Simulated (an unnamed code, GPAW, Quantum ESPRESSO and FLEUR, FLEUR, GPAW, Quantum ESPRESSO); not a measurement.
## Cross-check of the magnetic orders of MnO (Manganosite)

The same cells, starting moments, k meshes and smearing of MnO (Manganosite) go to the unnamed code, GPAW, Quantum ESPRESSO and FLEUR. The programs differ in their basis and their treatment of the core, and in the orbitals that the U acts on. How much does that matter?

Program: unnamed code, GPAW, Quantum ESPRESSO and FLEUR. Level of theory: PBE with U = 4 eV on Mn, collinear spins, no spin–orbit coupling, Fermi–Dirac smearing of 0.05 eV. Results are calculated unless marked as measured.

**1. The structure**

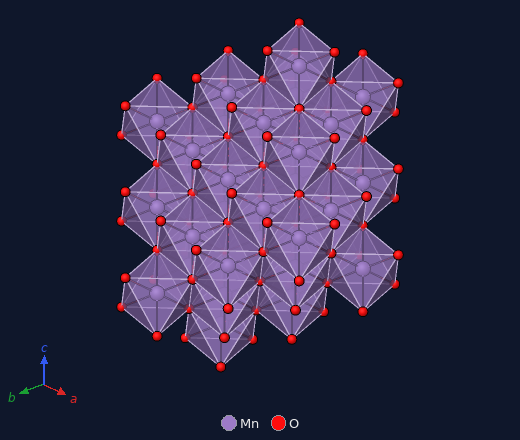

The cell as given, from a free direction (manganese light purple, oxygen red). 1×2×2 cells are drawn. This picture shows the conventional cell, with its axes. Some periodic images of atoms are drawn too.

**2. The unnamed code: the parallel start**

Plane waves with its own PAW files (the default set), which freeze the core. Its search for a lower state at the end was switched off for all its runs here.

The input, input.yaml:

```yaml
crystal:
  lattice:
    - [0.0, 2.223, 2.223]
    - [2.223, 0.0, 2.223]
    - [2.223, 2.223, 0.0]
  atoms:
    - { symbol: Mn, position: [0.0, 0.0, 0.0], spin: 4.5 }
    - { symbol: O, position: [0.5, 0.5, 0.5] }
magnetization:
  spin_polarized: true
kpoints:
  mp_grid: { grid: [10, 10, 10] }
hamiltonian:
  xc: pbe
  hubbard: { sites: [{ species: Mn, l: d, u_eff: 4.0 }] }
scf:
  occupations: { method: fermi_dirac, width: 0.05 }
  lower_state_search: "off"
checkpoint:
  write: ground.run
  compress: false
  write_wavefunctions: false
  write_every: 100000
```

Command:

```bash
$ dft run input.yaml --threads 2 --pin off --max-ram 5120MiB --backend cpu --events-out ev --progress --plain --runs-dir out
```

Numbers of over 12 decimals in the logs are rounded to 6 here.

Output:

```text
Mn: projections on atomic orbitals take those of the free atom [Ne] 3s2 3p6 3d5 4s2, of charge +0.00 (hamiltonian.pseudopotentials.projection_atoms); the dataset's partial waves leave at most 9.0e-7 of an orbital's norm unspanned inside its sphere
O: projections on atomic orbitals take those of the free atom [He] 2s2 2p4, of charge +0.00 (hamiltonian.pseudopotentials.projection_atoms); the dataset's partial waves leave at most 1.9e-8 of an orbital's norm unspanned inside its sphere
Engine: dft, x86_64-unknown-linux-gnu
Pseudopotentials: kind: paw
Pseudopotential: Mn, paw, valence charge 15, recommended cutoff 420 eV (normal), Mn.paw
Pseudopotential: O, paw, valence charge 6, recommended cutoff 420 eV (normal), O.paw
Functional definition: PBE
  parameter kappa = 0.804
  parameter beta = 0.066725
  exchange = pbe_x(kappa = kappa, mu = beta*pi^2/3)
  correlation = pbe_c(beta = beta)
Crystal: 2 atoms, lattice volume = 21.971 Å³
Basis set: ecut = 420 eV, 411 PW (Γ)
Bands: 17, of which v1, the nominal top of the filled ones, is band 11 counted from 1 (10 counted from 0)
Symmetry: 48 space group operations
Space group: Fm-3m (ITA 225), of the structure as read, at distance tolerance 2.8e-5 Å
Magnetic group: BNS 225.116 (UNI 1618), of the structure as read, at distance tolerance 2.8e-5 Å
k-points: 47 of 1000
Non-local potential: Mn, projectors of the file, l = 0: 3, l = 1: 2, l = 2: 3, l = 3: 1
Non-local potential: O, projectors of the file, l = 0: 2, l = 1: 2, l = 2: 1
PAW form: soft (Blöchl's): semilocal exchange-correlation on the pseudo side does not see the compensation charge
[...]
SCF iter   8: F=—  HF=-4465.518417 eV  |F-HF|=—  |Δ(HF+E_count)|=   6.10e-6  Δρ=2.43e-5 (↑2.43e-5 ↓1.38e-5)  dr2=3.59e-8  dr2_m=6.14e-8  M=5.000 μB ∫|m|=5.000 μB  β_m=0.86  ethr=4.76e-10  ⟨swp⟩=2.0  Hψ=4425  notcnv=0
SCF iter   9: F=-4465.518417 eV  HF=-4465.518417 eV  |F-HF|=2.56e-10  |Δ(HF+E_count)|=   1.26e-7  Δρ=3.21e-6 (↑2.39e-6 ↓3.21e-6)  dr2=2.51e-9  dr2_m=9.31e-10  M=5.000 μB ∫|m|=5.000 μB  ethr=1.71e-10  ⟨swp⟩=1.0  Hψ=4393  notcnv=0
SCF 1 converged in 9 iterations: F = -4465.518417 eV  dr2 = 2.51e-9
[...]
SCF converged after 9 iterations
Magnetization: 5.0000 μB (13.0000 up, 8.0000 down)
Absolute magnetization: 5.0000 μB (∫|ρ↑−ρ↓|, with the PAW one-centre terms)
Spin contamination: 0.0051 ħ² per cell (⟨S²⟩ above its minimum at these occupations)
Per-site moments (μB) at R_I (Å): [(4.278610, 0.9169875), (0.179365, 0.9169875)]
Free energy (F): -4465.518417 eV
Harris-Foulkes:  -4465.518417 eV  (|F-HF|=2.56e-10)
Internal energy: -4465.518203 eV  (E = F + TS)
E sigma→0 (E₀):  -4465.518310 eV
Entropy (-TS):   -0.000214 eV (-0.107 meV/atom)
Fermi energy:    12.949159 eV
--- Per-component energies (eV) ---
  E_band       = -256.690656
  E_kinetic    = 473.871509
  E_local      = -2231.776778  (includes V_loc(G=0)·N_el)
  E_nonlocal   = 303.707264
  E_hartree    = 894.688322
  E_xc         = -184.683787
  E_vxc        = -235.926844  (∫ρ·V_xc dr)
  E_hubbard    = 0.525815  (on-site DFT+U / exact-exchange correction)
  E_vhub       = -9.452312  (the Hubbard potential's part of the band-sum identity)
  E_paw        = -1466.360444  (= ΣΔE_a)
  E_vpaw       = -346.494375  (= ΣTr[D̂ρ^β])
  E_aug_tail   = 0.002416  (compensation charges beyond the density's cutoff)
  E_ewald      = -2255.492519
  E_smearing   = -0.000214  (= −TS)
  E_closure    = 0.000000  (closes the sum)
  Σ components = -4465.518417   (vs F -4465.518417, Δ=0.00e0)
Occupation matrices written to <dir>
```

Wall time 2.4 s (2 threads of Intel Xeon Platinum 8488C (Sapphire Rapids), shared host); peak memory 0.34 GiB; 3.4 s of CPU time.

Site moment by atom:

| atom | site moment (μB) |
| --- | --- |
| Mn1 | 4.28 |
| O2 | 0.18 |

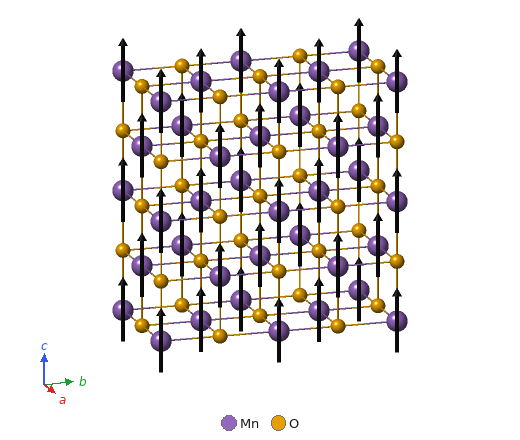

Site moment as arrows, the longest 4.28 μB. Up and down stand for the sign. Arrows give size and sign along the axis of quantisation, drawn up and down the page. 1×2×2 conventional cells are drawn. Some periodic images of atoms are drawn too.

The run ends ferromagnetic, with a net moment of 5 μB a cell.

**3. GPAW (plane waves, PAW)**

Plane waves with the program's own PAW setups, which fix its choice of frozen core and projectors.

The input, order1.py:

```python
import json
import numpy as np
from ase import Atoms
from ase.parallel import paropen, parprint
from gpaw import GPAW

atoms = Atoms(['Mn', 'O'],
    cell=[[0.0, 2.223, 2.223],
         [2.223, 0.0, 2.223],
         [2.223, 2.223, 0.0]],
    scaled_positions=[[0.0, 0.0, 0.0],
         [0.5, 0.5, 0.5]],
    pbc=True,
    magmoms=[4.5, 0.0])
atoms.calc = GPAW(mode={'name': 'pw', 'ecut': 700},
    xc='PBE',
    kpts={'size': (10, 10, 10), 'gamma': True},
    occupations={'name': 'fermi-dirac', 'width': 0.05},
    convergence={'density': 1e-05, 'energy': 1e-05},
    maxiter=200,
    setups={'Mn': ':d,4.0'},
    symmetry={'tolerance': 1e-4},
    txt='order1.txt')
e = atoms.get_potential_energy(force_consistent=True)
res = {'free_energy': e, 'energy_sigma0': atoms.get_potential_energy(), 'fermi_energy': atoms.calc.get_fermi_level()}
res['moments'] = atoms.get_magnetic_moments().tolist()
res['total'] = atoms.get_magnetic_moment()
parprint('site moments (muB):', np.round(res['moments'], 3))
parprint(f"total moment: {res['total']:.3f} muB")
parprint(f'free energy: {e:.6f} eV')
atoms.calc.write('order1.gpw')
n = atoms.calc.get_pseudo_density()
up, down = (atoms.calc.get_pseudo_density(spin=i) for i in (0, 1))
np.savez('grids.npz', density=n, spin=up - down)
with paropen('results.json', 'w') as f:
    json.dump(res, f)
```

Command:

```bash
$ OMP_NUM_THREADS=1 mpirun -n 4 gpaw python order1.py > order1.log
```

Output:

```text
site moments (muB): [4.529 0.133]
total moment: 5.000 muB
free energy: -16.950384 eV

--- order1.txt ---
Input parameters:
  mode=PW(ecut=700),
  convergence={'density': 1e-05, 'energy': 1e-05},
  kpts=MonkhorstPack(size=(10, 10, 10), gamma=True),
  maxiter=200,
  occupations=Occupations(name='fermi-dirac', width=0.05),
  setups={'Mn': ':d,4.0'},
  symmetry=Symmetry(tolerance=0.0001),
  xc=XC(name='PBE')

Diagonalizing LCAO Hamiltonian
Converting LCAO to pw mode

              O

       Mn

Atoms  # Å, Bohr magnetons
|   | symbol |        x |        y |        z |    initial magnetic moments |
|---|--------|----------|----------|----------|-----------------------------|
| 0 |     Mn | 0.000000 | 0.000000 | 0.000000 | ( 0.0000,  0.0000,  4.5000) |
| 1 |      O | 2.223000 | 2.223000 | 2.223000 | ( 0.0000,  0.0000,  0.0000) |

Number of symmetries: 48

BZ-sampling:
  Number of BZ points: 1000
  Number of IBZ points: 47

  Monkhorst-Pack size: [10, 10, 10]
  Monkhorst-Pack shift: [0.05, 0.05, 0.05]

Plane wave coefficients: 941
Cutoff: 700.0 eV

Spin-components: 2 (collinear spins)
Bands:           17
Projectors:      11
Spin-degeneracy: 1
Datatype:        complex128

Parallelization:
  kpt:    4
  domain: 1
  band:   1

Density:
  Valence electrons: 21.0
  Components: 2
  Grid points: [20 20 20]
  Charge: 0.0  # |e|

Potential:
  Grid points: [20 20 20]

[... setups left out ...]
Reference energy: -33554.940374  # eV

convergence criteria:
- Maximum integral of absolute [dens]ity change: 1e-05 electrons / valence electron
- Maximum [total energy] change in last 3 cyles: 1e-05 eV / valence electron
[...]
|iter:  11|  -16.950315c| -8.42c| -5.38c|  +5.0000|

Converged in 11 steps
Energy contributions relative to reference atoms: (reference = -33554.940374)

Energy contributions:
  Kinetic:          33.773085
  Coulomb:         -28.227989
  Zero:              0.248994
  External:          0.000000
  Xc:              -22.744336
  Entropy:          -0.000139
  Spinorbit:         0.000000
  ----------------------------
  Free energy:     -16.950384
  Extrapolated:    -16.950315

dipole moment: (-9.654028, -9.654028, -9.654028)  # |e|*Ang

Total magnetic moment: (0.000000, 0.000000, 5.000002)

Local magnetic moments
|        x |        y |        z |
|----------|----------|----------|
| 0.000000 | 0.000000 | 4.528592 |  # Mn   0
| 0.000000 | 0.000000 | 0.133083 |  # O    1

Fermi level: 7.696
Eigenvalues  # (at kpt = [0.000, 0.000, 0.000])
| band index |      eig [eV] | occ [0-1] |      eig [eV] | occ [0-1] |
|------------|---------------|-----------|---------------|-----------|
|          0 |       -73.022 |     1.000 |       -67.898 |     1.000 |
|        ... |               |           |               |           |
|          3 |       -41.837 |     1.000 |       -36.821 |     1.000 |
|          4 |       -11.806 |     1.000 |       -11.433 |     1.000 |
|          5 |         3.177 |     1.000 |         5.003 |     1.000 |
|          6 |         3.177 |     1.000 |         5.003 |     1.000 |
[...]
|         13 |         7.727 |     0.350 |        11.764 |     0.000 |
|         14 |        23.936 |     0.000 |        26.890 |     0.000 |
|         15 |        23.936 |     0.000 |        26.890 |     0.000 |
|         16 |        23.936 |     0.000 |        26.890 |     0.000 |

Gap: 0.241 eV
Transition (v -> c):
  (s=0, k=46, n=12, [0.50, 0.50, 0.50]) -> (s=0, k=0, n=13, [0.00, 0.00, 0.00])
Direct/indirect transitions are different
Direct gap: 2.724 eV
Transition at: (s=1->0, k=0, n=7, [0.00, 0.00, 0.00])
```

The run ends ferromagnetic, with a net moment of 5.00 μB a cell, as in the unnamed code.

**4. Quantum ESPRESSO (plane waves, pseudopotentials)**

Plane waves with published pseudopotentials, named in the input.

The input, pw.in:

```
&CONTROL
  calculation = 'scf'
  prefix = 'pwscf'
  outdir = './tmp'
  pseudo_dir = './pseudo'
  disk_io = 'nowf'
/
&SYSTEM
  ibrav = 0
  celldm(1) = 8
  nat = 2
  ntyp = 2
  ecutwfc = 40
  ecutrho = 280
  nbnd = 19
  occupations = 'smearing'
  smearing = 'fd'
  degauss = 0.00367493
  nspin = 2
  starting_magnetization(1) = 0.3
  starting_magnetization(2) = 0
/
&ELECTRONS
  conv_thr = 4d-09
  electron_maxstep = 150
  mixing_beta = 0.3
/
ATOMIC_SPECIES
Mn     54.9380 mn_pbe_v1.5.uspp.F.UPF
O      15.9990 o_pbe_v1.2.uspp.F.UPF
CELL_PARAMETERS alat
   0.0000000000000    0.5251076468804    0.5251076468804
   0.5251076468804    0.0000000000000    0.5251076468804
   0.5251076468804    0.5251076468804    0.0000000000000
ATOMIC_POSITIONS crystal
Mn      0.0000000000    0.0000000000    0.0000000000
O       0.5000000000    0.5000000000    0.5000000000
K_POINTS automatic
10 10 10 0 0 0
HUBBARD {ortho-atomic}
U Mn-3d 4.0000
```

Command:

```bash
$ OMP_NUM_THREADS=1 mpirun -n 4 pw.x -nk 4 -in pw.in > pw.out
```

Output:

```text
Program PWSCF v.7.5 starts
     [... lines left out ...]
     number of atoms/cell      =            2
     [... lines left out ...]
     number of electrons       =        21.00
     number of Kohn-Sham states=           19
     kinetic-energy cutoff     =      40.0000  Ry
     charge density cutoff     =     280.0000  Ry
     scf convergence threshold =      4.0E-09
     [... lines left out ...]
     48 Sym. Ops., with inversion, found
     [... lines left out ...]
     number of k points=    47  Fermi-Dirac smearing, width (Ry)=  0.0037
     [... lines left out ...]
     iteration # 11     ecut=    40.00 Ry     beta= 0.30
     [... lines left out ...]
     Magnetic moment per site  (integrated on atomic sphere of radius R)
     atom   1 (R=0.217)  charge= 12.5826  magn=  4.2909
     atom   2 (R=0.217)  charge=  5.9843  magn=  0.1812
     [... lines left out ...]
     Tr[ns(  1)] (up, down, total) =   4.97190  0.24859  5.22050
     [... lines left out ...]
     the Fermi energy is    12.8919 ev
!    total energy              =    -243.49368480 Ry
     estimated scf accuracy    <          1.1E-10 Ry
     smearing contrib. (-TS)   =      -0.00001501 Ry
     [... lines left out ...]
     total magnetization       =     5.00 Bohr mag/cell
     absolute magnetization    =     5.00 Bohr mag/cell
     convergence has been achieved in  11 iterations
   JOB DONE.
```

The run ends ferromagnetic, with a net moment of 5 μB a cell, as in the unnamed code.

[end of part 1 of 2]

[Logs and program files are shortened in this print: banners, set-up blocks, solver, clock and traceback lines can be left out without a mark of their own.]

[Logs are printed without paths, hosts, clocks, repeated set-up lines and the standing remarks that a program may print on its own settings, such as how far it seeks lower states.]

[Hosts, paths, dates, database ids (printed as entryN), source tags and the programs' standing remarks are cut or masked in the printed files.]

[Where a cell is said to come from a database of computed structures, the database is the Materials Project.]
